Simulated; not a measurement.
# CH$_{4}$AlF: what the fields show

Input file:

```
crystal:
  periodic: [false, false, false]
  atoms:
    - { symbol: Al, position_ang: [0.0, 0.0, 0.0] }
    - { symbol: F, position_ang: [0.0, 0.0, 1.69] }
    - { symbol: C, position_ang: [1.706, 0.0, -0.985] }
    - { symbol: H, position_ang: [2.0356, -1.0462, -1.1552] }
    - { symbol: H, position_ang: [1.5695, 0.508, -1.9624] }
    - { symbol: H, position_ang: [2.4756, 0.5381, -0.3932] }
    - { symbol: H, position_ang: [-1.351, 0.0, -0.78] }
basis:
  gaussian: { orbitals: def2-TZVP }
hamiltonian:
  xc: pbe
  dispersion: d4
relax:
  f_tol: 0.02
  max_steps: 40
output:
  orbitals: {}
```

Launched as:

```sh
dft run input.yaml --threads 2 --pin off --max-ram 3072MiB --backend cpu --events-out ev --progress --plain --runs-dir out
```

The fields are those of the run's last geometry, not of the input's.

Level of theory: RKS PBE-D4/def2-TZVP.

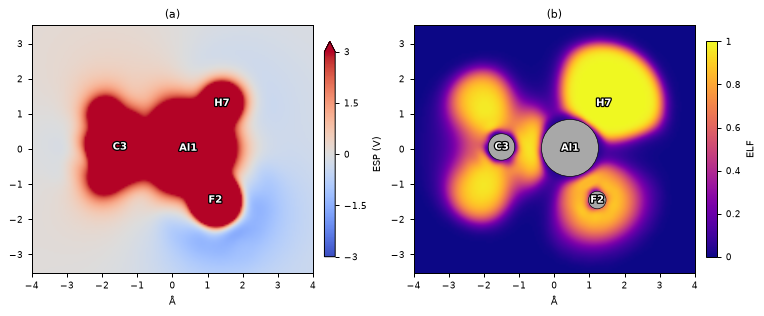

Figure 1. (a) electrostatic potential; (b) ELF on the plane of atoms F2, Al1 and H7. Grey discs cover the atomic cores in the ELF map.

**What does the map show?**

- The section cuts through Al, F, C and H sites.
- Al–F (1.67 Å): the ELF peaks at about 0.85 in the valence shell of F, 0.6 Å from its nucleus, and is about 0.25 at the midpoint.
- C–Al (1.95 Å): the ELF peaks at about 0.95 between the atoms, as expected for a polar covalent bond.
- Al–H (1.59 Å): the ELF climbs to about 1 towards the hydrogen.
- The ELF also peaks beside F2, away from the bonds: lone-pair regions.
- In this plane, outside the dense part of the molecule, the potential is most negative (−1.6 V) near F2.

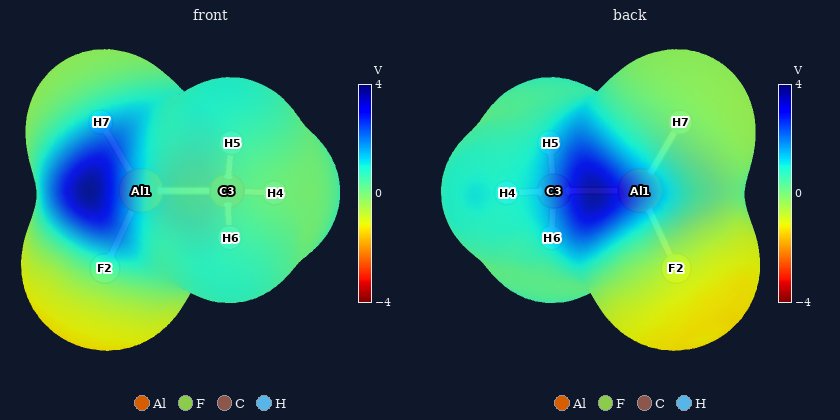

Figure 2. The electrostatic potential painted on the density surface at 0.002 e/bohr³, seen from the front and from behind; the colour scale runs from red (negative) to blue (positive).

**Describe the electrostatic potential map.**

The most negative region (about −1.3 V, or −30 kcal/mol for a unit charge) lies over F2, the most positive (about +3.6 V, or +83 kcal/mol for a unit charge) over Al1.

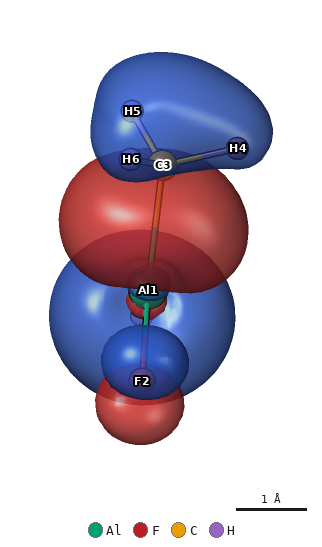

Figure 3. One frontier orbital at ±0.08 Å⁻³ᐟ² (red and blue are the two phases), seen at an oblique angle.

**Which orbital is it: HOMO or LUMO?**

The HOMO, at −7.01 eV. It lies mainly on C3 (about 35 %), H7 (about 25 %), Al1 (about 25 %) and F2 (about 5 %).

Cost: a run of the PBE-D4/def2-TZVP relaxation behind this (7 atoms in its input) took 8 s on 2 threads of Arm Neoverse V2, with a peak memory of 0.18 GiB. The host was shared with other jobs. The program was a development build.
